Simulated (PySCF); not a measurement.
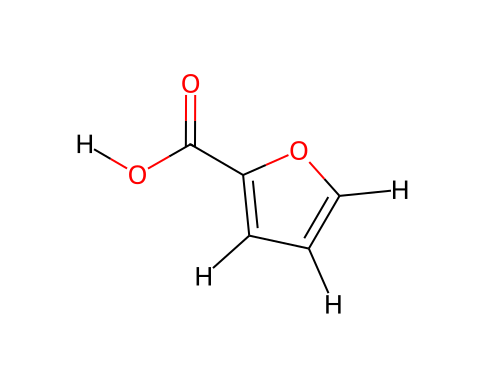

Computed geometry: GFN2-xTB optimisation. No frequency run is at hand to confirm it as a minimum. Method: CAM-B3LYP/def2-SVPD, gas phase (PySCF 2.14.0). Excitations: vertical, linear response.

Computed properties:

The species is C5H4O3 (`O=C(O)c1ccco1`).
- dipole moment: 2.26 D
- HOMO energy (Kohn–Sham orbital): −8.50 eV
- LUMO energy (Kohn–Sham orbital): −0.40 eV
- HOMO–LUMO gap: 8.10 eV
- mean static polarisability: 68.5 bohr³
- lowest vertical singlet excitation: 5.33 eV
- its oscillator strength: 0.002
- brightest of the 8 lowest singlets: 5.33 eV
- its oscillator strength: 0.37

The TDDFT CAM-B3LYP/def2-SVPD run behind this (12 atoms in its input) took 41 s of wall time on one thread (processor not recorded).
